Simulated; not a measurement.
# C₃H₆O₂: geometry at several levels

The task, for C₃H₆O₂: geometry at several levels.

Program: an electronic-structure code. Level of theory: the levels named in each step. These are calculated values, not measurements.

**1. The system as given**

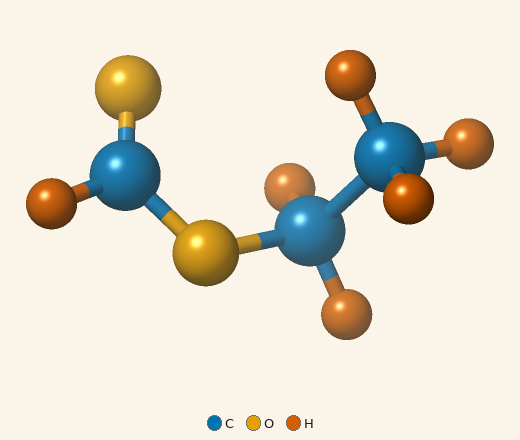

The starting structure, seen from a chosen angle (carbon blue, oxygen amber, hydrogen orange).

Coordinates:

```xyz
11

C    -1.8502    0.4067    0.2920
C    -0.9314   -0.5615   -0.4383
O     0.2508    0.1015   -0.9071
C     1.2487    0.2246   -0.0533
O     1.2902   -0.1755    1.0723
H    -2.7470   -0.1152    0.6130
H    -1.3453    0.8088    1.1672
H    -2.1312    1.2281   -0.3627
H    -1.4087   -0.9619   -1.3348
H    -0.6361   -1.3793    0.2271
H     2.0737    0.7622   -0.5523
```

**2. A rough first relaxation, PBE-D4/def2-SVP**

This run stands in another session on the same molecule. It ended at:

```xyz
11

C    -1.8549    0.4042    0.2936
C    -0.9352   -0.5638   -0.4325
O     0.2522    0.1028   -0.9305
C     1.2731    0.2323   -0.0598
O     1.2919   -0.1568    1.0869
H    -2.7914   -0.1119    0.5872
H    -1.3725    0.7873    1.2139
H    -2.1222    1.2625   -0.3546
H    -1.4169   -0.9846   -1.3367
H    -0.6251   -1.3936    0.2352
H     2.1144    0.7600   -0.5797
```

**3. Relaxation, HF/STO-3G**

The input, input.yaml:

```yaml
crystal:
  periodic: [false, false, false]
  atoms:
    - { symbol: C, position_ang: [-1.85489503, 0.40422987, 0.29360198] }
    - { symbol: C, position_ang: [-0.93520043, -0.56381177, -0.43253038] }
    - { symbol: O, position_ang: [0.2522269, 0.10281771, -0.93053348] }
    - { symbol: C, position_ang: [1.27314374, 0.23230739, -0.05983164] }
    - { symbol: O, position_ang: [1.29188398, -0.15682665, 1.08690751] }
    - { symbol: H, position_ang: [-2.79136074, -0.11186896, 0.58722478] }
    - { symbol: H, position_ang: [-1.37246833, 0.78732298, 1.21388903] }
    - { symbol: H, position_ang: [-2.122245, 1.26250221, -0.35457882] }
    - { symbol: H, position_ang: [-1.41692149, -0.98460892, -1.33668444] }
    - { symbol: H, position_ang: [-0.62513037, -1.39355424, 0.23520383] }
    - { symbol: H, position_ang: [2.11443679, 0.75995038, -0.57966836] }
basis:
  gaussian: { orbitals: STO-3G }
hamiltonian:
  xc: hf
relax:
  f_tol: 0.002
  max_steps: 150
```

Command:

```bash
$ dft run input.yaml --threads 4 --pin off --max-ram 10240MiB --backend cpu --events-out ev --progress --plain --runs-dir out
```

The log of the run, shortened:

```text
Warning: RAYON_NUM_THREADS=4 ignored (pool sized by the plan → 4); use --threads N
[...]
Functional definition: HF
[...]
481 factors; integrals over basis functions are off by at most 1.4e-5 eV
[...]
mean field -7166.88559947 eV, -263.3781878910 hartree, gradient 7.9e-5 eV, S^2 0.000000; 0 other end points of the search recorded, 0 dependent functions left out
[...]
reference -7166.88559947 eV, -263.3781878910 hartree; 20, 20 occupied and 11, 11 virtual orbitals, 481 factors
relax step   1: F+E_penalty+E_count = -7166.88559947 eV  Δ(F+E_penalty+E_count) = +0.000e0 eV  max|allowed force component| = 1.687e0 eV/Å  Δτ_max = 0.0000 Å  (27 SCF iters, accepted)
[...]
relax step   4: F+E_penalty+E_count = -7167.00025661 eV  Δ(F+E_penalty+E_count) = -6.518e-3 eV  max|allowed force component| = 1.952e-1 eV/Å  Δτ_max = 0.0307 Å  (30 SCF iters, accepted)
[...]
relax step   7: F+E_penalty+E_count = -7167.00199751 eV  Δ(F+E_penalty+E_count) = -9.537e-5 eV  max|allowed force component| = 2.304e-2 eV/Å  Δτ_max = 0.0053 Å  (30 SCF iters, accepted)
[...]
relax step  10: F+E_penalty+E_count = -7167.00227699 eV  Δ(F+E_penalty+E_count) = -2.398e-5 eV  max|allowed force component| = 1.342e-2 eV/Å  Δτ_max = 0.0041 Å  (30 SCF iters, accepted)
[...]
relax step  12: F+E_penalty+E_count = -7167.00227853 eV  Δ(F+E_penalty+E_count) = +3.605e-6 eV  max|allowed force component| = 1.489e-2 eV/Å  Δτ_max = 0.0025 Å  (31 SCF iters, rejected (line search))
[...]
relax step  13: F+E_penalty+E_count = -7167.00228419 eV  Δ(F+E_penalty+E_count) = -2.058e-6 eV  max|allowed force component| = 1.306e-3 eV/Å  Δτ_max = 0.0012 Å  (30 SCF iters, accepted)
481 factors; integrals over basis functions are off by at most 1.3e-5 eV
[...]
mean field -7167.00228419 eV, -263.3824759754 hartree, gradient 2.5e-5 eV, S^2 0.000000; 1 other end points of the search recorded, 0 dependent functions left out
[...]
reference -7167.00228419 eV, -263.3824759754 hartree; 20, 20 occupied and 11, 11 virtual orbitals, 481 factors
Total energy: -7167.00228419 eV, -263.3824759754 hartree
Atom 0 at    -1.835361     0.406555     0.307444 Å, force    -0.000061    -0.000003     0.000579 eV/Å
Atom 1 at    -0.917685    -0.572795    -0.457808 Å, force     0.001073     0.000865    -0.000510 eV/Å
Atom 2 at     0.254361     0.072968    -0.995283 Å, force    -0.000113     0.000110    -0.000197 eV/Å
Atom 3 at     1.259342     0.248739    -0.056067 Å, force     0.000752    -0.000046    -0.001306 eV/Å
Atom 4 at     1.203739    -0.102498     1.104516 Å, force     0.000548     0.000313     0.000909 eV/Å
Atom 5 at    -2.740048    -0.109156     0.614060 Å, force    -0.000671     0.000086    -0.000053 eV/Å
Atom 6 at    -1.337151     0.787356     1.193336 Å, force    -0.000069    -0.000210     0.000008 eV/Å
Atom 7 at    -2.109471     1.242951    -0.328189 Å, force     0.000247    -0.000016     0.000020 eV/Å
Atom 8 at    -1.450887    -0.981025    -1.321017 Å, force     0.000017    -0.000461    -0.000150 eV/Å
Atom 9 at    -0.633728    -1.404365     0.194961 Å, force    -0.000473    -0.000205     0.000165 eV/Å
Atom 10 at     2.120361     0.749730    -0.532953 Å, force    -0.001249    -0.000433     0.000534 eV/Å
Dipole moment:    -0.129759     0.005514    -0.133376 e Å
```

Run time: 14 s. Hardware: 4 threads of Intel Xeon at 2.50GHz (Skylake/Cascade Lake), shared host; peak memory 0.1 GiB.

Relaxation path:

| step | E - E(step 1) (eV) | largest force component (eV/Å) |
| --- | --- | --- |
| 1 | 0.0000 | 1.6870 |
| 2 | -0.1080 | 0.5918 |
| 3 | -0.1081 | 0.5036 |
| 4 | -0.1147 | 0.1952 |
| 5 | -0.1155 | 0.1092 |
| 6 | -0.1163 | 0.0246 |
| 7 | -0.1164 | 0.0230 |
| 8 | -0.1166 | 0.0415 |
| 9 | -0.1167 | 0.0235 |
| 10 | -0.1167 | 0.0134 |
| 11 | -0.1167 | 0.0052 |
| 12 | -0.1167 | 0.0149 |
| 13 | -0.1167 | 0.0013 |

Step 1 is the start. Step 12 was tried and not accepted.

Before: Bond lengths: C1–C2 1.520 Å, C2–O3 1.450 Å, O3–C4 1.348 Å, C4–O5 1.211 Å, C1–H6 1.109 Å, C1–H7 1.107 Å, C1–H8 1.108 Å, C2–H9 1.108 Å, C2–H10 1.109 Å, C4–H11 1.121 Å. Angles (14 of 16 angles, heavy atoms first): C1–C2–O3 111.5°, C2–O3–C4 116.3°, O3–C4–O5 126.3°, C1–C2–H9 111.6°, C1–C2–H10 111.0°, O3–C2–H9 104.5°, O3–C2–H10 108.8°, C2–C1–H6 109.9°, C2–C1–H7 110.7°, C2–C1–H8 111.1°, O3–C4–H11 108.3°, O5–C4–H11 125.4°, H9–C2–H10 109.2°, H6–C1–H7 108.0°.

After: Bond lengths: C1–C2 1.545 Å, C2–O3 1.442 Å, O3–C4 1.387 Å, C4–O5 1.214 Å, C1–H6 1.086 Å, C1–H7 1.085 Å, C1–H8 1.086 Å, C2–H9 1.094 Å, C2–H10 1.095 Å, C4–H11 1.104 Å. Angles (14 of 16 angles, heavy atoms first): C1–C2–O3 112.6°, C2–O3–C4 113.2°, O3–C4–O5 125.3°, C1–C2–H9 109.8°, C1–C2–H10 109.9°, O3–C2–H9 105.6°, O3–C2–H10 110.6°, C2–C1–H6 109.5°, C2–C1–H7 110.7°, C2–C1–H8 110.4°, O3–C4–H11 109.3°, O5–C4–H11 125.4°, H9–C2–H10 108.3°, H6–C1–H7 108.6°.

**4. Relaxation, HF/6-31G***

Edit input.yaml of step 3 so:

```diff
@@ -15,3 +15,3 @@
 basis:
-  gaussian: { orbitals: STO-3G }
+  gaussian: { orbitals: "6-31G*" }
 hamiltonian:
```

Command:

```bash
$ dft run input.yaml --threads 4 --pin off --max-ram 10240MiB --backend cpu --events-out ev --progress --plain --runs-dir out
```

The log of the run:

```text
Warning: RAYON_NUM_THREADS=4 ignored (pool sized by the plan → 4); use --threads N
The last accepted step is kept in <dir> (removed where the run ends without a failure and the disk answers)
Engine: dft, x86_64-unknown-linux-gnu
[... 1 set-up line as earlier in the session ...]
  exchange = exact_x
  correlation = 0
974 factors; integrals over basis functions are off by at most 3.6e-4 eV
mean field evaluation 1: about -7256.8328 eV, gradient 4.2e1 eV
mean field evaluation 2: about -7256.9215 eV, gradient 4.2e1 eV
mean field evaluation 4: about -7260.5388 eV, gradient 4.5e0 eV
mean field evaluation 8: about -7260.6052 eV, gradient 4.4e-1 eV
mean field -7260.60703512 eV, -266.8223871245 hartree, gradient 1.5e-5 eV, S^2 0.000000; 0 other end points of the search recorded, 0 dependent functions left out
the calculation of the forces begins
reference -7260.60703512 eV, -266.8223871245 hartree; 20, 20 occupied and 67, 67 virtual orbitals, 974 factors
relax step   1: F+E_penalty+E_count = -7260.60703512 eV  Δ(F+E_penalty+E_count) = +0.000e0 eV  max|allowed force component| = 2.817e0 eV/Å  Δτ_max = 0.0000 Å  (37 SCF iters, accepted)
these checks for a lower state are left out or cut short: starts, cluster_reference, orbital_swaps, neighbouring_geometries, increment
974 factors; integrals over basis functions are off by at most 3.4e-4 eV
mean field evaluation 16: about -7260.7662 eV, gradient 4.1e-1 eV
mean field -7260.76656605 eV, -266.8282497782 hartree, gradient 2.4e-5 eV, S^2 0.000000; 0 other end points of the search recorded, 0 dependent functions left out
the calculation of the forces begins
reference -7260.76656605 eV, -266.8282497782 hartree; 20, 20 occupied and 67, 67 virtual orbitals, 974 factors
relax step   2: F+E_penalty+E_count = -7260.76656605 eV  Δ(F+E_penalty+E_count) = -1.595e-1 eV  max|allowed force component| = 4.936e-1 eV/Å  Δτ_max = 0.0368 Å  (34 SCF iters, accepted)
these checks for a lower state are left out or cut short: starts, cluster_reference, orbital_swaps, neighbouring_geometries, increment
974 factors; integrals over basis functions are off by at most 3.3e-4 eV
mean field -7260.76296440 eV, -266.8281174196 hartree, gradient 2.1e-5 eV, S^2 0.000000; 0 other end points of the search recorded, 0 dependent functions left out
the calculation of the forces begins
reference -7260.76296440 eV, -266.8281174196 hartree; 20, 20 occupied and 67, 67 virtual orbitals, 974 factors
relax step   3: F+E_penalty+E_count = -7260.76296440 eV  Δ(F+E_penalty+E_count) = +3.602e-3 eV  max|allowed force component| = 6.234e-1 eV/Å  Δτ_max = 0.0359 Å  (36 SCF iters, rejected (line search))
these checks for a lower state are left out or cut short: starts, cluster_reference, orbital_swaps, neighbouring_geometries, increment
974 factors; integrals over basis functions are off by at most 3.3e-4 eV
mean field evaluation 32: about -7260.7748 eV, gradient 1.6e-3 eV
mean field -7260.77481992 eV, -266.8285531020 hartree, gradient 2.5e-5 eV, S^2 0.000000; 0 other end points of the search recorded, 0 dependent functions left out
the calculation of the forces begins
reference -7260.77481992 eV, -266.8285531020 hartree; 20, 20 occupied and 67, 67 virtual orbitals, 974 factors
relax step   4: F+E_penalty+E_count = -7260.77481992 eV  Δ(F+E_penalty+E_count) = -8.254e-3 eV  max|allowed force component| = 1.497e-1 eV/Å  Δτ_max = 0.0179 Å  (34 SCF iters, accepted)
these checks for a lower state are left out or cut short: starts, cluster_reference, orbital_swaps, neighbouring_geometries, increment
974 factors; integrals over basis functions are off by at most 3.3e-4 eV
mean field -7260.77522715 eV, -266.8285680674 hartree, gradient 2.4e-5 eV, S^2 0.000000; 0 other end points of the search recorded, 0 dependent functions left out
the calculation of the forces begins
reference -7260.77522715 eV, -266.8285680674 hartree; 20, 20 occupied and 67, 67 virtual orbitals, 974 factors
relax step   5: F+E_penalty+E_count = -7260.77522715 eV  Δ(F+E_penalty+E_count) = -4.072e-4 eV  max|allowed force component| = 7.751e-2 eV/Å  Δτ_max = 0.0293 Å  (35 SCF iters, accepted)
these checks for a lower state are left out or cut short: starts, cluster_reference, orbital_swaps, neighbouring_geometries, increment
974 factors; integrals over basis functions are off by at most 3.3e-4 eV
mean field -7260.77583624 eV, -266.8285904512 hartree, gradient 2.4e-5 eV, S^2 0.000000; 0 other end points of the search recorded, 0 dependent functions left out
the calculation of the forces begins
reference -7260.77583624 eV, -266.8285904512 hartree; 20, 20 occupied and 67, 67 virtual orbitals, 974 factors
relax step   6: F+E_penalty+E_count = -7260.77583624 eV  Δ(F+E_penalty+E_count) = -6.091e-4 eV  max|allowed force component| = 2.998e-2 eV/Å  Δτ_max = 0.0120 Å  (35 SCF iters, accepted)
these checks for a lower state are left out or cut short: starts, cluster_reference, orbital_swaps, neighbouring_geometries, increment
974 factors; integrals over basis functions are off by at most 3.3e-4 eV
mean field -7260.77591748 eV, -266.8285934368 hartree, gradient 1.5e-5 eV, S^2 0.000000; 0 other end points of the search recorded, 0 dependent functions left out
the calculation of the forces begins
reference -7260.77591748 eV, -266.8285934368 hartree; 20, 20 occupied and 67, 67 virtual orbitals, 974 factors
relax step   7: F+E_penalty+E_count = -7260.77591748 eV  Δ(F+E_penalty+E_count) = -8.124e-5 eV  max|allowed force component| = 5.807e-3 eV/Å  Δτ_max = 0.0094 Å  (29 SCF iters, accepted)
these checks for a lower state are left out or cut short: starts, cluster_reference, orbital_swaps, neighbouring_geometries, increment
974 factors; integrals over basis functions are off by at most 3.3e-4 eV
mean field -7260.77592280 eV, -266.8285936320 hartree, gradient 8.3e-6 eV, S^2 0.000000; 0 other end points of the search recorded, 0 dependent functions left out
the calculation of the forces begins
reference -7260.77592280 eV, -266.8285936320 hartree; 20, 20 occupied and 67, 67 virtual orbitals, 974 factors
relax step   8: F+E_penalty+E_count = -7260.77592280 eV  Δ(F+E_penalty+E_count) = -5.312e-6 eV  max|allowed force component| = 4.766e-3 eV/Å  Δτ_max = 0.0024 Å  (27 SCF iters, accepted)
these checks for a lower state are left out or cut short: starts, cluster_reference, orbital_swaps, neighbouring_geometries, increment
974 factors; integrals over basis functions are off by at most 3.3e-4 eV
mean field evaluation 64: about -7260.7759 eV, gradient 4.7e-5 eV
mean field -7260.77592404 eV, -266.8285936779 hartree, gradient 4.7e-5 eV, S^2 0.000000; 0 other end points of the search recorded, 0 dependent functions left out
the calculation of the forces begins
reference -7260.77592404 eV, -266.8285936779 hartree; 20, 20 occupied and 67, 67 virtual orbitals, 974 factors
relax step   9: F+E_penalty+E_count = -7260.77592404 eV  Δ(F+E_penalty+E_count) = -1.248e-6 eV  max|allowed force component| = 2.037e-3 eV/Å  Δτ_max = 0.0006 Å  (24 SCF iters, accepted)
these checks for a lower state are left out or cut short: starts, cluster_reference, orbital_swaps, neighbouring_geometries, increment
974 factors; integrals over basis functions are off by at most 3.3e-4 eV
mean field -7260.77592391 eV, -266.8285936729 hartree, gradient 2.6e-5 eV, S^2 0.000000; 0 other end points of the search recorded, 0 dependent functions left out
the calculation of the forces begins
reference -7260.77592391 eV, -266.8285936729 hartree; 20, 20 occupied and 67, 67 virtual orbitals, 974 factors
relax step  10: F+E_penalty+E_count = -7260.77592391 eV  Δ(F+E_penalty+E_count) = +1.351e-7 eV  max|allowed force component| = 2.792e-3 eV/Å  Δτ_max = 0.0002 Å  (22 SCF iters, rejected (line search))
these checks for a lower state are left out or cut short: starts, cluster_reference, orbital_swaps, neighbouring_geometries, increment
974 factors; integrals over basis functions are off by at most 3.3e-4 eV
mean field -7260.77592409 eV, -266.8285936798 hartree, gradient 2.2e-5 eV, S^2 0.000000; 0 other end points of the search recorded, 0 dependent functions left out
the calculation of the forces begins
reference -7260.77592409 eV, -266.8285936798 hartree; 20, 20 occupied and 67, 67 virtual orbitals, 974 factors
relax step  11: F+E_penalty+E_count = -7260.77592409 eV  Δ(F+E_penalty+E_count) = -5.161e-8 eV  max|allowed force component| = 1.121e-3 eV/Å  Δτ_max = 0.0001 Å  (22 SCF iters, accepted)
974 factors; integrals over basis functions are off by at most 3.3e-4 eV
mean field -7260.77592409 eV, -266.8285936798 hartree, gradient 2.2e-5 eV, S^2 0.000000; 1 other end points of the search recorded, 0 dependent functions left out
the calculation of the forces begins
reference -7260.77592409 eV, -266.8285936798 hartree; 20, 20 occupied and 67, 67 virtual orbitals, 974 factors
Total energy: -7260.77592409 eV, -266.8285936798 hartree
Atom 0 at    -1.844137     0.401308     0.297843 Å, force     0.000080     0.000160    -0.000171 eV/Å
Atom 1 at    -0.930286    -0.568374    -0.427847 Å, force    -0.000167    -0.000244    -0.000043 eV/Å
Atom 2 at     0.250228     0.082646    -0.901345 Å, force    -0.000208     0.000206    -0.000066 eV/Å
Atom 3 at     1.255475     0.236039    -0.066174 Å, force     0.000150    -0.000107    -0.001009 eV/Å
Atom 4 at     1.286063    -0.114010     1.064857 Å, force     0.000118    -0.000107     0.001121 eV/Å
Atom 5 at    -2.763288    -0.103123     0.579056 Å, force     0.000076    -0.000066    -0.000048 eV/Å
Atom 6 at    -1.373318     0.776716     1.197764 Å, force     0.000056     0.000017     0.000041 eV/Å
Atom 7 at    -2.096770     1.239125    -0.342620 Å, force    -0.000059     0.000010     0.000045 eV/Å
Atom 8 at    -1.401340    -0.954501    -1.319666 Å, force    -0.000144     0.000004     0.000010 eV/Å
Atom 9 at    -0.646987    -1.394110     0.207398 Å, force     0.000122     0.000024    -0.000010 eV/Å
Atom 10 at     2.077830     0.736743    -0.566265 Å, force    -0.000024     0.000104     0.000128 eV/Å
Dipole moment:    -0.260941     0.023864    -0.327935 e Å
```

Wall time 19 s (4 threads of Intel Xeon at 2.50GHz (Skylake/Cascade Lake), shared host); peak memory 0.17 GiB.

Relaxation path:

```csv
step,energy from step 1 (eV),largest force component (eV/Å)
1,0.0000,2.8171
2,-0.1595,0.4936
3,-0.1559,0.6234
4,-0.1678,0.1497
5,-0.1682,0.0775
6,-0.1688,0.0300
7,-0.1689,0.0058
8,-0.1689,0.0048
9,-0.1689,0.0020
10,-0.1689,0.0028
11,-0.1689,0.0011
```

Step 1 is the start. Steps 3, 10 were tried and not accepted.

Before: Bond lengths: C1–C2 1.520 Å, C2–O3 1.450 Å, O3–C4 1.348 Å, C4–O5 1.211 Å, C1–H6 1.109 Å, C1–H7 1.107 Å, C1–H8 1.108 Å, C2–H9 1.108 Å, C2–H10 1.109 Å, C4–H11 1.121 Å. Angles (14 of 16 angles, heavy atoms first): C1–C2–O3 111.5°, C2–O3–C4 116.3°, O3–C4–O5 126.3°, C1–C2–H9 111.6°, C1–C2–H10 111.0°, O3–C2–H9 104.5°, O3–C2–H10 108.8°, C2–C1–H6 109.9°, C2–C1–H7 110.7°, C2–C1–H8 111.1°, O3–C4–H11 108.3°, O5–C4–H11 125.4°, H9–C2–H10 109.2°, H6–C1–H7 108.0°.

After: Bond lengths: C1–C2 1.517 Å, C2–O3 1.429 Å, O3–C4 1.316 Å, C4–O5 1.184 Å, C1–H6 1.086 Å, C1–H7 1.083 Å, C1–H8 1.084 Å, C2–H9 1.080 Å, C2–H10 1.080 Å, C4–H11 1.085 Å. Angles (14 of 16 angles, heavy atoms first): C1–C2–O3 111.4°, C2–O3–C4 118.3°, O3–C4–O5 126.3°, C1–C2–H9 111.1°, C1–C2–H10 111.4°, O3–C2–H9 104.5°, O3–C2–H10 109.1°, C2–C1–H6 109.7°, C2–C1–H7 110.9°, C2–C1–H8 110.6°, O3–C4–H11 109.9°, O5–C4–H11 123.8°, H9–C2–H10 109.1°, H6–C1–H7 108.3°.

(Continued in part 2 of 2.)
